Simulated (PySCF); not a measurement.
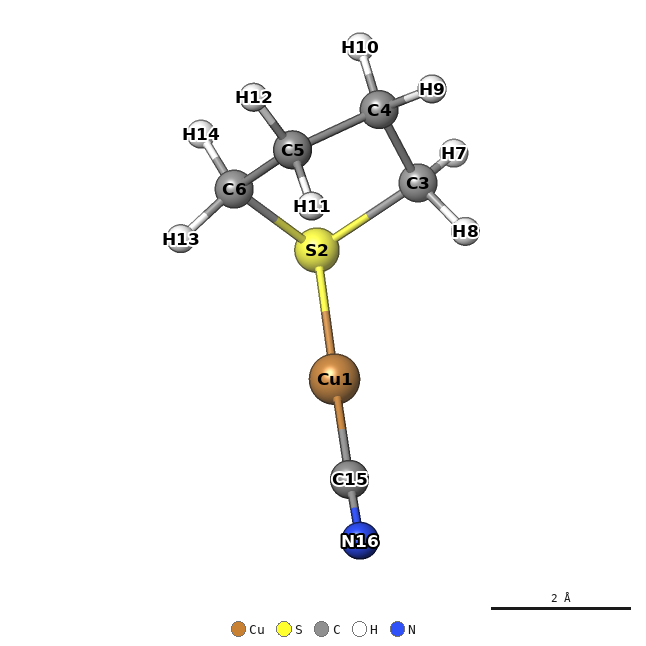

Numbered structure. Charge 0, singlet. The computed structure is the end point of a PBE0-D3(BJ)/def2-SVP optimisation. No frequency run is at hand to confirm it as a minimum.

### Describe the coordination of atom 2.

S2 has 3 neighbours (Cu1 at 2.23, C3 at 1.85, C6 at 1.84 Å); the arrangement is trigonal pyramidal.

### Describe the coordination of atom 15.

C15 has 2 neighbours (Cu1 at 1.86, N16 at 1.16 Å); the arrangement is linear.

### What is the geometry at C4?

C4 has 4 neighbours (C3 at 1.53, C5 at 1.52, H9 at 1.10, H10 at 1.10 Å); the arrangement is tetrahedral.

### How are the neighbours of atom 5 arranged?

C5 has 4 neighbours (C4 at 1.52, C6 at 1.52, H11 at 1.10, H12 at 1.10 Å); the arrangement is tetrahedral.

### What is the dihedral angle C6–S2–C3–C4?

5° in size, that is syn (eclipsed).

The PBE0-D3(BJ)/def2-SVP geometry optimisation behind this (16 atoms in its input) took 3.5 min (wall time) on one thread of Arm Neoverse V1, with a peak memory of 0.74 GiB. The host was shared, so the time is rough.
